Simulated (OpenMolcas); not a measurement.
**Multiconfigurational calculation for Cm⁴⁺ complex (part 2 of 2)**

Continued. System: Cm⁴⁺ with 6 ligands (Br; octahedron, 2.762 Å), embedded in Cs2NaYBr6 by model potentials and point charges, whose field is part of the energies. Method: state-averaged CASSCF, active space 6 electrons in the shell 5f, basis ANO-RCC-VDZP on the metal and ANO-RCC-VDZP on the ligands, DKH2 scalar Hamiltonian, spin-orbit coupling by RASSI with atomic mean-field integrals (OpenMolcas).

The program's output (extracts), continued:
```
--- RASSI ---
SPIN-FREE ENERGIES:
  (Shifted by EMIN (a.u.) =     -46818.0378206020)

 SF State       Relative EMIN(au)   Rel lowest level(eV)    D:o, cm**(-1)

     1             0.0000000000        0.0000000000              0.0000
     2             0.0000000000        0.0000000000              0.0000
     3             0.0000000000        0.0000000000              0.0000
     4             0.0079519770        0.2163843188           1745.2572
     5             0.0079519770        0.2163843188           1745.2572
     6             0.0079519770        0.2163843188           1745.2572
     7             0.0101892891        0.2772646826           2236.2905
     8             0.0902049342        2.4546013069          19797.6947
     9             0.0902049342        2.4546013069          19797.6947
    10             0.0902049342        2.4546013069          19797.6947
    11             0.0930123891        2.5309960441          20413.8598
    12             0.0930123891        2.5309960441          20413.8598
    13             0.0978069082        2.6614615579          21466.1351
    14             0.0978069082        2.6614615579          21466.1351
    15             0.0978069082        2.6614615579          21466.1351
    16             0.0984121817        2.6779318886          21598.9773
    17             0.0984121817        2.6779318886          21598.9773
    18             0.0994272805        2.7055541328          21821.7657
    19             0.0994272805        2.7055541328          21821.7657
    20             0.0994272805        2.7055541328          21821.7657
    21             0.1019107961        2.7731340366          22366.8344
    22             0.1019107961        2.7731340366          22366.8344
    23             0.1019107961        2.7731340366          22366.8344
    24             0.1053352474        2.8663181017          23118.4146
    25             0.1054103164        2.8683608340          23134.8903
    26             0.1054103164        2.8683608340          23134.8903
    27             0.1054103164        2.8683608340          23134.8903
    28             0.1056021061        2.8735796987          23176.9833
    29             0.1056021061        2.8735796987          23176.9833
    30             0.1086033098        2.9552466109          23835.6714
    31             0.1086033098        2.9552466109          23835.6714
    32             0.1086486487        2.9564803442          23845.6221
    33             0.1086486487        2.9564803442          23845.6221
    34             0.1086486487        2.9564803442          23845.6221
    35             0.1088175829        2.9610772778          23882.6989
    36             0.1117700546        3.0414181259          24530.6915
    37             0.1117700546        3.0414181259          24530.6915
    38             0.1117700546        3.0414181259          24530.6915
    39             0.1181126569        3.2140091284          25922.7318
    40             0.1181126569        3.2140091284          25922.7318
Eigenvalues of complex Hamiltonian:
   -----------------------------------
  (Shifted by EMIN (a.u.) =     -46818.0378206020)

 SO State       Relative EMIN(au)   Rel lowest level(eV)    D:o, cm**(-1)

     1            -0.0663559391        0.0000000000              0.0000
     2            -0.0547315935        0.3163145565           2551.2490
     3            -0.0547315937        0.3163145521           2551.2489
     4            -0.0547315936        0.3163145545           2551.2489
     5            -0.0409897141        0.6902501460           5567.2429
     6            -0.0409897140        0.6902501496           5567.2429
     7            -0.0389675264        0.7452766770           6011.0618
     8            -0.0389675264        0.7452766758           6011.0618
     9            -0.0389675265        0.7452766749           6011.0618
    10            -0.0272112188        1.0651821044           8591.2731
    11            -0.0272112186        1.0651821088           8591.2731
    12            -0.0272112187        1.0651821068           8591.2731
    13            -0.0266269984        1.0810795489           8719.4946
    14            -0.0266269984        1.0810795498           8719.4946
    15            -0.0266269985        1.0810795481           8719.4946
    16            -0.0260349667        1.0971895527           8849.4305
    17            -0.0177568345        1.3224490056          10666.2706
    18            -0.0177568344        1.3224490090          10666.2706
    19            -0.0177568343        1.3224490129          10666.2706
    20            -0.0146679341        1.4065022668          11344.2058
    21            -0.0145593137        1.4094579805          11368.0453
    22            -0.0145593136        1.4094579811          11368.0453
    23            -0.0145593137        1.4094579801          11368.0453
    24            -0.0138525002        1.4286913543          11523.1729
    25            -0.0138525002        1.4286913562          11523.1729
    26            -0.0073308399        1.6061547719          12954.5119
    27            -0.0073308399        1.6061547730          12954.5119
    28            -0.0073308399        1.6061547724          12954.5119
    29            -0.0070875170        1.6127759251          13007.9151
    30            -0.0070875169        1.6127759273          13007.9151
    31            -0.0070875168        1.6127759299          13007.9151
    32            -0.0063212216        1.6336278850          13176.0975
    33            -0.0063212217        1.6336278842          13176.0975
    34            -0.0032694558        1.7166706624          13845.8827
    35            -0.0032694558        1.7166706650          13845.8827
    36            -0.0032694558        1.7166706635          13845.8827
    37             0.0003829752        1.8160583754          14647.4986
    38             0.0009577744        1.8316994584          14773.6525
    39             0.0009577747        1.8316994643          14773.6525
    40             0.0009577748        1.8316994692          14773.6525
    41             0.0012644956        1.8400457667          14840.9700
Weights of the five most important spin-orbit-free states for each spin-orbit state.

 SO State  Total energy (au)           Spin-free states, spin, and weights
 -------------------------------------------------------------------------------------------------------
    1        -0.066356       1 3.0  0.0963    2 3.0  0.0963    3 3.0  0.0963    5 3.0  0.0699    4 3.0  0.0699
    2        -0.054732       3 3.0  0.1814    2 3.0  0.1805   10 2.0  0.1088   12 2.0  0.0966    4 3.0  0.0857
    3        -0.054732       1 3.0  0.1813    2 3.0  0.1802    8 2.0  0.1085   11 2.0  0.0994    6 3.0  0.0858
    4        -0.054732       1 3.0  0.1806    3 3.0  0.1801    9 2.0  0.1087    4 3.0  0.0857    5 3.0  0.0854
    5        -0.040990       1 3.0  0.2336    2 3.0  0.2050    3 3.0  0.1749    5 3.0  0.0837    6 3.0  0.0728
    6        -0.040990       3 3.0  0.2341    2 3.0  0.2040    1 3.0  0.1753    4 3.0  0.0846    6 3.0  0.0711
    7        -0.038968       3 3.0  0.3047    6 3.0  0.1599    7 3.0  0.1301    5 3.0  0.0937    4 3.0  0.0676
    8        -0.038968       2 3.0  0.3020    4 3.0  0.1605    5 3.0  0.1594    7 3.0  0.1301    1 3.0  0.0367
    9        -0.038968       1 3.0  0.3036    6 3.0  0.1601    7 3.0  0.1301    4 3.0  0.0931    5 3.0  0.0680
   10        -0.027211       1 3.0  0.2230    2 3.0  0.2222    7 3.0  0.1315    6 3.0  0.1048    3 3.0  0.0999
   11        -0.027211       3 3.0  0.2230    2 3.0  0.2223    7 3.0  0.1315    6 3.0  0.1052    1 3.0  0.0997
   12        -0.027211       1 3.0  0.2224    3 3.0  0.2222    7 3.0  0.1315    4 3.0  0.1052    5 3.0  0.1048
```

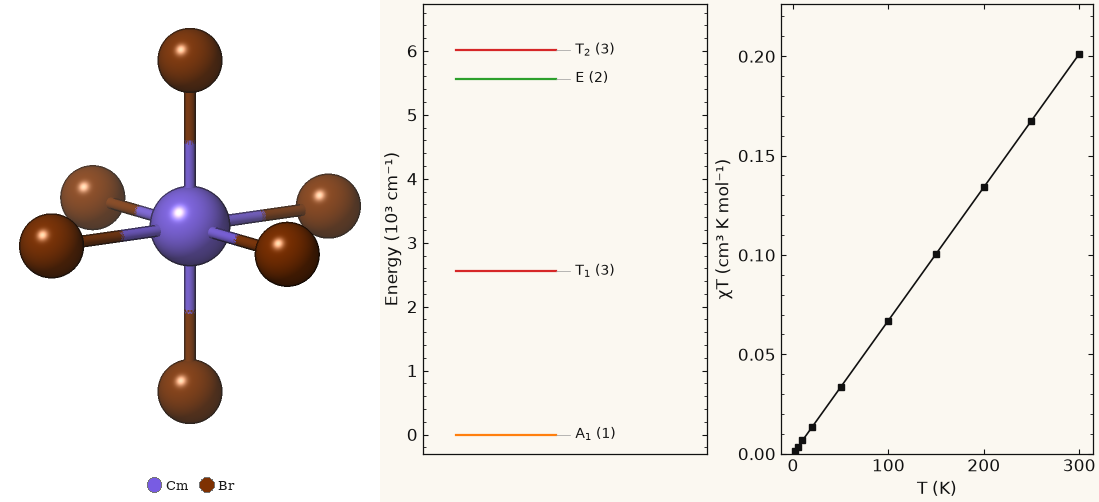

**Figure 1.** Cm⁴⁺ (5f⁶) as a dopant in Cs₂NaYBr₆, a cluster with its 6 nearest Br⁻ at 2.762 Å (octahedron) embedded in model potentials and point charges; the geometry was set, not optimised, and its levels and susceptibility. Labels give the representation in O, Td, D4 or D3 as the site allows (double group for half-integer spin) where it could be assigned and, in brackets, the degeneracy; spin-free states, where drawn, share the zero of the spin-orbit levels. Powder susceptibility by Van Vleck's formula. The ground level is A₁, non-degenerate, 57 % from states of spin multiplicity 7 (of the 140 states of multiplicity 5, 88 enter the spin-orbit step). The next level lies at 2,550 cm⁻¹ (T₁). χT is close to 0 cm³ K mol⁻¹ at 2 K and 0.201 at 300 K, an effective moment of 1.27 μB. The active orbitals hold 97 to 100 % metal character (Löwdin), and the Mulliken charge of the metal is +1.35.

Results in brief:

```
                                 quantity                 value
                                  outcome             converged
      energy of the lowest spin-free term  −46818.03782 hartree
    energy of the lowest spin-orbit level  −46818.10418 hartree
largest spread among components of a term              0.0 cm⁻¹
                                wall time               5.8 min
                              peak memory                 1 GiB
```

Remarks:

Without dynamic correlation the splittings between terms come out too large, often by 20 to 50 %. Caveats: high states of lower spin cut, order of 5f levels may be wrong; covalent bonds, ligand orbitals missing from the active space; the geometry is set by hand, with no relaxation; spin-free states above about 39,000 cm⁻¹ are left out of the spin-orbit step.

Hardware: one thread of Arm Neoverse V1. The host was shared with other jobs.
